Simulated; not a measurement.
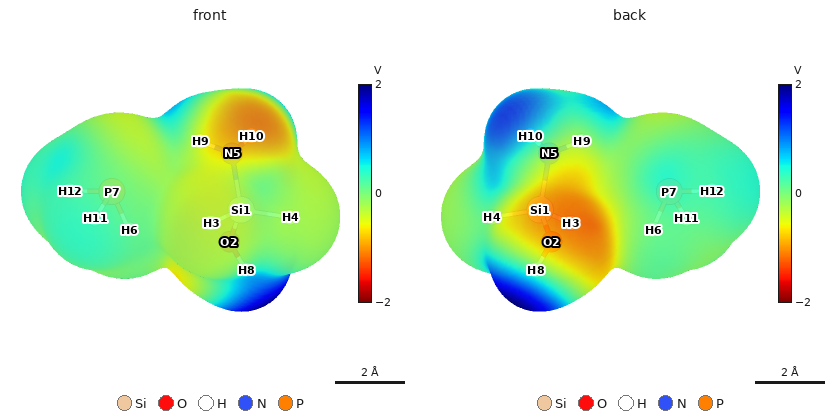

Figure. H5NOSi···PH3. The molecular electrostatic potential painted on the density surface at 0.001 e/bohr³, seen from the front and from behind; red is negative and blue positive.

The reactant side of a reaction path; geometry: PBE0-D4/def2-TZVP.

Computed with an electronic-structure code, RKS PBE0-D4/def2-TZVPP.

```yaml
atoms:
  - { symbol: Si, position_ang: [-1.2181, -0.1070, 0.8655] }
  - { symbol: O, position_ang: [-0.2546, -1.4035, 1.2254] }
  - { symbol: H, position_ang: [-1.5789, -0.1421, -0.5760] }
  - { symbol: H, position_ang: [-2.4352, -0.1951, 1.7176] }
  - { symbol: N, position_ang: [-0.4467, 1.3834, 1.1320] }
  - { symbol: H, position_ang: [1.4606, -0.9879, -1.2003] }
  - { symbol: P, position_ang: [1.5097, 0.2902, -1.8109] }
  - { symbol: H, position_ang: [-0.6937, -2.2125, 1.4914] }
  - { symbol: H, position_ang: [0.2000, 1.7303, 0.4402] }
  - { symbol: H, position_ang: [-0.1987, 1.6868, 2.0594] }
  - { symbol: H, position_ang: [0.8490, -0.1370, -2.9910] }
  - { symbol: H, position_ang: [2.8065, 0.0943, -2.3532] }
```

> Which sites attract a positive test charge, and which a negative one?

A positive charge is drawn to the negative regions and a negative charge to the positive ones. The most negative region (about −1.2 V, or −28 kcal/mol for a unit charge) lies over O2, the most positive (about +1.9 V, or +44 kcal/mol for a unit charge) over H8. O2 is a likely acceptor of a hydrogen bond.

The PBE0-D4/def2-TZVPP run behind this (12 atoms in its input) took 3.1 s of wall time on 4 threads of Arm Neoverse V1. Launch command: `dft run in.yaml --threads 4 --pin off --events-out ev --progress --plain --max-ram 9574MiB`. The host was shared with other jobs. The program was a development build.
